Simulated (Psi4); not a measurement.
## Geometry relaxation, with input and output: BHF (part 1 of 3)

The run: geometry relaxation of BHF, multiplicity 2. Method and program: PBE/def2-SVP, UKS, dispersion D3(BJ) (Psi4 1.11).

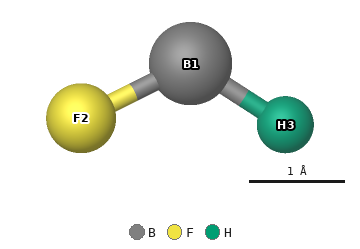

*The input geometry (ball-and-stick view, seen at a tilt; atoms are numbered from 1 in the order of the input).*

**The input (bfh.py)**
```python
import psi4

psi4.set_memory('1600 MB')
psi4.set_num_threads(1)
psi4.set_output_file('bfh.out', False)

with open('bfh.xyz') as f:
    atoms = ''.join(f.readlines()[2:])
mol = psi4.geometry('0 2\n' + atoms + 'symmetry c1')

psi4.set_options({
    'basis': 'def2-SVP',
    'reference': 'uks',
    'geom_maxiter': 50,
})

E, wfn = psi4.optimize("pbe-d3bj", molecule=mol, return_wfn=True)
print(f'pbe-d3bj energy: {E:.10f} Eh')
print(mol.to_string(dtype='xyz', units='Angstrom'))
```

**File bfh.xyz**
```
3
BFH
B     -0.001900    -0.031000     0.025200
F     -1.095400     0.528700    -0.438900
H     -0.057000    -0.954600     0.775600
```

Hardware: 1 thread of Intel Xeon (Granite Rapids), 64 GiB of memory available, shared host.

Launched with:
```bash
python bfh.py
```

**Output**
```
Psi4 1.11 release

gradient() will perform analytic gradient computation.

   => Loading Basis Set <=

    Name: DEF2-SVP
    Role: ORBITAL
    Keyword: BASIS

   => PBE-D3(BJ): Empirical Dispersion <=

        s6 =       1.000000
        s8 =       0.787500
        a1 =       0.428900
        a2 =       4.440700

         ---------------------------------------------------------
                                   SCF
                              UKS Reference
                        1 Threads,   1525 MiB Core
         ---------------------------------------------------------

  ==> Geometry <==

    Molecular point group: c1
    Full point group: Cs

    Geometry (in Angstrom), charge = 0, multiplicity = 2:

       Center              X                  Y                   Z               Mass
    ------------   -----------------  -----------------  -----------------  -----------------
         B           -0.406682724900    -0.671622091989    -0.000000000000    11.009305360000
         F            0.320368334897     0.421900613056     0.000000000000    18.998403162730
         H           -1.596698268463    -0.616520947912    -0.000000000000     1.007825032230

  Running in c1 symmetry.

  Rotational constants: A =     19.58951  B =      1.18629  C =      1.11855 [cm^-1]
  Rotational constants: A = 587278.64781  B =  35563.94040  C =  33533.26061 [MHz]
  Nuclear repulsion =   22.539525536933176

  Charge       = 0
  Multiplicity = 2
  Electrons    = 15
  Nalpha       = 8
  Nbeta        = 7

  ==> Algorithm <==

  SCF Algorithm Type is DF.
  DIIS enabled.
  MOM disabled.
  Fractional occupation disabled.
  Guess Type is SAD.
  Energy threshold   = 1.00e-08
  Density threshold  = 1.00e-08
  Integral threshold = 1.00e-12

  ==> Primary Basis <==

  Basis Set: DEF2-SVP
    Blend: DEF2-SVP
    Number of shells: 15
    Number of basis functions: 33
    Number of Cartesian functions: 35
    Spherical Harmonics?: true
    Max angular momentum: 2

  ==> DFT Potential <==

   => LibXC <=

    Version 7.1.2

   => Composite Functional: PBE-D3BJ2B <=

    PBE GGA Exchange-Correlation Functional

    Deriv               =              1
    GGA                 =           TRUE
    Meta                =          FALSE

    Exchange Hybrid     =          FALSE
    MP2 Hybrid          =          FALSE

   => Exchange Functionals <=

    1.0000     XC_GGA_X_PBE

   => Correlation Functionals <=

    1.0000     XC_GGA_C_PBE

   => LibXC Density Thresholds  <==

    XC_GGA_C_PBE:  1.00E-12
    XC_GGA_X_PBE:  1.00E-15

   => Molecular Quadrature <=

    Radial Scheme          =       TREUTLER
    Pruning Scheme         =           NONE
    Nuclear Scheme         =       TREUTLER

    Blocking Scheme        =         OCTREE
    BS radius alpha        =              1
    Pruning alpha          =              1
    Radial Points          =             75
    Spherical Points       =            302
    Total Points           =          65824
    Total Blocks           =            559
    Max Points             =            256
    Max Functions          =             33
    Weights Tolerance      =       1.00E-15

   => Loading Basis Set <=

    Name: (DEF2-SVP AUX)
    Role: JKFIT
    Keyword: DF_BASIS_SCF

  ==> Integral Setup <==

  DFHelper Memory: AOs need 0.002 GiB; user supplied 1.058 GiB.
  SCF_SUBTYPE=INCORE selected. In-core MEM_DF algorithm will be used.
  Using in-core AOs.

  ==> MemDFJK: Density-Fitted J/K Matrices <==

    J tasked:                   Yes
    K tasked:                    No
    wK tasked:                   No
    Memory [MiB]:              1083
    Algorithm:                 Core
    Schwarz Cutoff:           1E-12
    Mask sparsity (%):       0.0000
    Fitting Condition:        1E-10

   => Auxiliary Basis Set <=

  Basis Set: (DEF2-SVP AUX)
    Blend: DEF2-UNIVERSAL-JKFIT
    Number of shells: 56
    Number of basis functions: 170
    Number of Cartesian functions: 202
    Spherical Harmonics?: true
    Max angular momentum: 4

  Cached 100.0% of DFT collocation blocks in 0.059 [GiB].

  Minimum eigenvalue in the overlap matrix is 2.5617565362E-02.
  Reciprocal condition number of the overlap matrix is 7.3208066357E-03.
    Using symmetric orthogonalization.

  ==> Pre-Iterations <==

  SCF Guess: Superposition of Atomic Densities via on-the-fly atomic UHF (no occupation information).

   -------------------------
    Irrep   Nso     Nmo
   -------------------------
     A         33      33
   -------------------------
    Total      33      33
   -------------------------

  ==> Iterations <==

                           Total Energy        Delta E     RMS |[F,P]|

   @DF-UKS iter SAD:  -124.64905532227215   -1.24649e+02   0.00000e+00
   @DF-UKS iter   1:  -124.97434232198817   -3.25287e-01   8.52667e-03 DIIS/ADIIS
   @DF-UKS iter   2:  -124.96789456116575    6.44776e-03   1.11017e-02 DIIS/ADIIS
   @DF-UKS iter   3:  -125.00643439607038   -3.85398e-02   3.61188e-03 DIIS/ADIIS
   @DF-UKS iter   4:  -125.01248305824556   -6.04866e-03   3.10326e-04 DIIS/ADIIS
   @DF-UKS iter   5:  -125.01253733014404   -5.42719e-05   5.46710e-05 DIIS
   @DF-UKS iter   6:  -125.01253990034897   -2.57020e-06   6.47853e-06 DIIS
   @DF-UKS iter   7:  -125.01253992973736   -2.93884e-08   1.81410e-06 DIIS
   @DF-UKS iter   8:  -125.01253993183144   -2.09408e-09   2.30837e-07 DIIS
   @DF-UKS iter   9:  -125.01253993187338   -4.19362e-11   5.35518e-08 DIIS
   @DF-UKS iter  10:  -125.01253993187480   -1.42109e-12   3.58533e-09 DIIS
  Energy and wave function converged.

  ==> Post-Iterations <==

   Electrons on quadrature grid:
      Nalpha   =    7.9999996602 ; deviation = -3.398e-07
      Nbeta    =    6.9999995132 ; deviation = -4.868e-07
      Ntotal   =   14.9999991734 ; deviation = -8.266e-07

   @Spin Contamination Metric:   1.351582770E-03
   @S^2 Expected:                7.500000000E-01
   @S^2 Observed:                7.513515828E-01
   @S   Expected:                5.000000000E-01
   @S   Observed:                5.000000000E-01

    Orbital Energies [Eh]
    ---------------------

    Alpha Occupied:

       1A    -24.304539     2A     -6.600939     3A     -1.122159
       4A     -0.512983     5A     -0.436157     6A     -0.424290
       7A     -0.379643     8A     -0.174383

    Alpha Virtual:

       9A     -0.089922    10A      0.073313    11A      0.144775
      12A      0.181189    13A      0.230502    14A      0.256302
      15A      0.408347    16A      0.591110    17A      0.868750
      18A      0.918614    19A      0.977448    20A      1.020860
      21A      1.198679    22A      1.207803    23A      1.277279
      24A      1.430690    25A      1.464809    26A      1.685317
      27A      1.832381    28A      2.395865    29A      2.943644
      30A      2.963262    31A      3.193769    32A      3.287352
      33A      3.656083

    Beta Occupied:

       1A    -24.302278     2A     -6.590189     3A     -1.117981
       4A     -0.506155     5A     -0.423857     6A     -0.421689
       7A     -0.360299

    Beta Virtual:

       8A     -0.086031     9A     -0.061812    10A      0.085750
      11A      0.163847    12A      0.202061    13A      0.275736
      14A      0.288363    15A      0.427428    16A      0.618080
      17A      0.907165    18A      0.978465    19A      1.018429
      20A      1.033015    21A      1.209166    22A      1.219252
      23A      1.308547    24A      1.450712    25A      1.476839
      26A      1.709188    27A      1.869712    28A      2.419450
      29A      2.948888    30A      2.969348    31A      3.197359
      32A      3.302308    33A      3.661934

    Final Occupation by Irrep:
              A
    DOCC [     7 ]
    SOCC [     1 ]
    NA   [     8 ]
    NB   [     7 ]

  @DF-UKS Final Energy:  -125.01253993187480

   => Energetics <=

    Nuclear Repulsion Energy =             22.5395255369331764
    One-Electron Energy =                -216.9309153665054737
    Two-Electron Energy =                  84.0714483937735650
    DFT Exchange-Correlation Energy =     -14.6919589558446351
    Empirical Dispersion Energy =          -0.0006395402314319
    VV10 Nonlocal Energy =                  0.0000000000000000
    Total Energy =                       -125.0125399318747981

  UHF NO Occupations:
  HONO-2 :    6  A 1.9997516
  HONO-1 :    7  A 1.9996588
  HONO-0 :    8  A 1.0000000
  LUNO+0 :    9  A 0.0003412
  LUNO+1 :   10  A 0.0002484
  LUNO+2 :   11  A 0.0000701
  LUNO+3 :   12  A 0.0000143

Computation Completed

Properties will be evaluated at   0.000000,   0.000000,   0.000000 [a0]

Properties computed using the SCF density matrix

 Multipole Moments:

 ------------------------------------------------------------------------------------
     Multipole            Electronic (a.u.)      Nuclear  (a.u.)        Total (a.u.)
 ------------------------------------------------------------------------------------

 L = 1.  Multiply by 2.5417464519 to convert [e a0] to [Debye]
 Dipole X            :          1.2336055           -1.4112416           -0.1776361
 Dipole Y            :          0.4220931           -0.3354753            0.0866178
 Dipole Z            :         -0.0000000           -0.0000000           -0.0000000
 Magnitude           :                                                    0.1976290

 ------------------------------------------------------------------------------------

	total time  =          2 seconds =       0.03 minutes

         ------------------------------------------------------------
                                   SCF GRAD
         ------------------------------------------------------------

  ==> Geometry <==

    Molecular point group: c1
    Full point group: Cs

    Geometry (in Angstrom), charge = 0, multiplicity = 2:

       Center              X                  Y                   Z               Mass
    ------------   -----------------  -----------------  -----------------  -----------------
         B           -0.406682724900    -0.671622091989    -0.000000000000    11.009305360000
         F            0.320368334897     0.421900613056     0.000000000000    18.998403162730
         H           -1.596698268463    -0.616520947912    -0.000000000000     1.007825032230

  Nuclear repulsion =   22.539525536933176

  ==> Basis Set <==

  Basis Set: DEF2-SVP
    Blend: DEF2-SVP
    Number of shells: 15
    Number of basis functions: 33
    Number of Cartesian functions: 35
    Spherical Harmonics?: true
    Max angular momentum: 2

  ==> DFJKGrad: Density-Fitted SCF Gradients <==

    Gradient:                    1
    J tasked:                  Yes
    K tasked:                   No
    wK tasked:                  No
    Integrals threads:           1
    Memory [MiB]:             1144
    Schwarz Cutoff:          1E-12
    Fitting Condition:       1E-10

   => Auxiliary Basis Set <=

  Basis Set: (DEF2-SVP AUX)
    Blend: DEF2-UNIVERSAL-JKFIT
    Number of shells: 56
    Number of basis functions: 170
    Number of Cartesian functions: 202
    Spherical Harmonics?: true
    Max angular momentum: 4

   => Molecular Quadrature <=

    Radial Scheme          =       TREUTLER
    Pruning Scheme         =           NONE
    Nuclear Scheme         =       TREUTLER

    Blocking Scheme        =         OCTREE
    BS radius alpha        =              1
    Pruning alpha          =              1
    Radial Points          =             75
    Spherical Points       =            302
    Total Points           =          65824
    Total Blocks           =            559
    Max Points             =            256
    Max Functions          =             33
    Weights Tolerance      =       1.00E-15

  -Total Gradient:
     Atom            X                  Y                   Z
    ------   -----------------  -----------------  -----------------
       1       -0.016402475876    -0.000860727667    -0.000000000000
       2        0.000122801309     0.000999783875    -0.000000000000
       3        0.016381579966    -0.000153385863     0.000000000000

	total time  =          0 seconds =       0.00 minutes

    			-----------------------------------------

    			 OPTKING 3.0: for geometry optimizations

    			        with contributions from

    			-----------------------------------------

	                            ===> Fragment 1 <==

	 Z (Atomic Numbers)          Masses                          Geom
	       5.000000            11.009305         -0.76851897 -1.26918181 -0.00000000
	       9.000000            18.998403          0.60540841  0.79727661  0.00000000
	       1.000000             1.007825         -3.01732243 -1.16505574 -0.00000000

	 - Coordinate -           - BOHR/RAD -       - ANG/DEG -
	 R(1,2)           =         2.481517           1.313162
	 R(1,3)           =         2.251213           1.191291
	 B(2,1,3)         =         2.111285         120.967698

	        --- Internal Coordinate Step in ANG or DEG, aJ/ANG or AJ/DEG ---
	-------------------------------------------------------------------------------
	           Coordinate      Previous         Force          Change          New
	           ----------      --------        ------          ------        ------
	               R(1,2)       1.31316       -0.00739       -0.00074       1.31242
	               R(1,3)       1.19129        0.13470        0.03404       1.22533
	             B(2,1,3)     120.96770        0.00010        0.45852     121.42622
	-------------------------------------------------------------------------------

	                                 ==> Convergence Check <==

	Measures of convergence in internal coordinates in au.

	Criteria marked as inactive (o), active & met (*), and active & unmet ( ).

	----------------------------------------------------------------------------------------------~
	   Step    Total Energy     Delta E     Max Force     RMS Force      Max Disp      RMS Disp   ~
	----------------------------------------------------------------------------------------------~
	  Convergence Criteria     1.00e-06 *    3.00e-04 *             o    1.20e-03 *             o~
	----------------------------------------------------------------------------------------------~
	     1    -125.01253993   -1.25e+02      1.63e-02      9.48e-03 o    6.43e-02      3.74e-02 o  ~
	----------------------------------------------------------------------------------------------

Next Geometry in Ang
	Fragment 1 (Ang)

	    B  -0.3946441936  -0.6684867872  -0.0000000000
	    F   0.3307596906   0.4252358016   0.0000000000
	    H  -1.6191281555  -0.6229914412  -0.0000000000

    Structure for next step:
    Molecular point group: c1
    Full point group: Cs

    Geometry (in Angstrom), charge = 0, multiplicity = 2:

    B           -0.404553732361    -0.671432396991    -0.000000000000
    F            0.320850151906     0.422290191810     0.000000000000
    H           -1.629037694173    -0.625937050996    -0.000000000000

gradient() will perform analytic gradient computation.

  ==> Geometry <==

    Molecular point group: c1
    Full point group: Cs

    Geometry (in Angstrom), charge = 0, multiplicity = 2:

       Center              X                  Y                   Z               Mass
    ------------   -----------------  -----------------  -----------------  -----------------
         B           -0.404553732361    -0.671432396991    -0.000000000000    11.009305360000
         F            0.320850151906     0.422290191810     0.000000000000    18.998403162730
         H           -1.629037694173    -0.625937050996    -0.000000000000     1.007825032230

  Running in c1 symmetry.

  Rotational constants: A =     18.81223  B =      1.18033  C =      1.11065 [cm^-1]
  Rotational constants: A = 563976.54238  B =  35385.47851  C =  33296.37035 [MHz]
  Nuclear repulsion =   22.455021416077741

  Charge       = 0
  Multiplicity = 2
  Electrons    = 15
  Nalpha       = 8
  Nbeta        = 7

  ==> Algorithm <==

  SCF Algorithm Type is DF.
  DIIS enabled.
  MOM disabled.
  Fractional occupation disabled.
  Guess Type is READ.
  Energy threshold   = 1.00e-08
  Density threshold  = 1.00e-08
  Integral threshold = 1.00e-12

   => Molecular Quadrature <=

    Radial Scheme          =       TREUTLER
    Pruning Scheme         =           NONE
    Nuclear Scheme         =       TREUTLER

    Blocking Scheme        =         OCTREE
    BS radius alpha        =              1
    Pruning alpha          =              1
    Radial Points          =             75
    Spherical Points       =            302
    Total Points           =          65836
    Total Blocks           =            553
    Max Points             =            255
    Max Functions          =             33
    Weights Tolerance      =       1.00E-15

   => Loading Basis Set <=

    Name: DEF2-SVP
    Role: ORBITAL
    Keyword: BASIS

  Reading orbitals from file scr/bfh.default.383063.180.npy, no projection.

   => Auxiliary Basis Set <=

  Basis Set: (DEF2-SVP AUX)
    Blend: DEF2-UNIVERSAL-JKFIT
    Number of shells: 56
    Number of basis functions: 170
    Number of Cartesian functions: 202
    Spherical Harmonics?: true
    Max angular momentum: 4

  Cached 100.0% of DFT collocation blocks in 0.059 [GiB].

  Minimum eigenvalue in the overlap matrix is 2.7663315233E-02.
  Reciprocal condition number of the overlap matrix is 7.9662402323E-03.
    Using symmetric orthogonalization.

  ==> Pre-Iterations <==

  SCF Guess: Orbitals guess was supplied from a previous computation.
```

Time and hardware: the Psi4 run behind this (3 atoms in its input) took 6.9 s (wall time) on one thread of Intel Xeon 6975P-C (Granite Rapids). The machine was shared with other jobs, which can slow a run.
